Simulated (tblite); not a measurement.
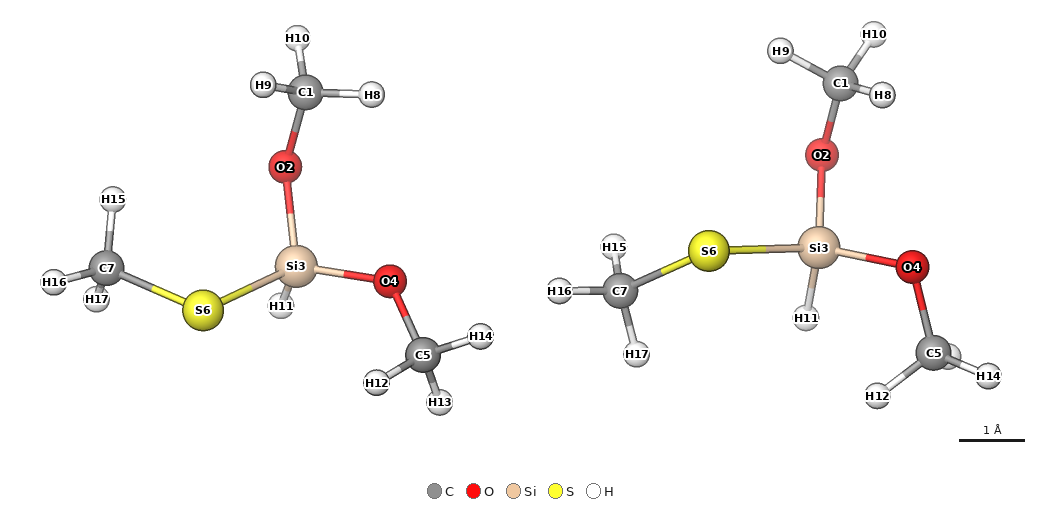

Two geometries of C₃H₁₀O₂SSi, drawn at one scale. One is the start of a relaxation, the other its converged end. The picture is a ball-and-stick view, seen face on.

Level of theory: tblite, GFN2-xTB geometry optimisation, gas phase. 

**Which of the two is the end point?**

The left one is the relaxed one. After 138 geometry steps the energy has fallen by 24.5 kcal/mol. H17 moves most after the best rigid fit: 1.11 Å. By element the largest moves are H 1.11 Å, S 1.00 Å, O 0.65 Å, Si 0.53 Å, C 0.38 Å. Some distances before and after: O2–Si3 1.724 → 1.611 Å, Si3–O4 1.701 → 1.614 Å, C7–H15 1.118 → 1.085 Å, Si3–H11 1.483 → 1.450 Å. Bond angles that change, for instance: Si3–O4–C5 106.3° → 128.7°, C1–O2–Si3 112.4° → 130.9°, O4–Si3–H11 107.4° → 116.1°. Groups turn about Si3–O4 by about 55°, Si3–S6 by about 35°, C1–O2 by about 20°.
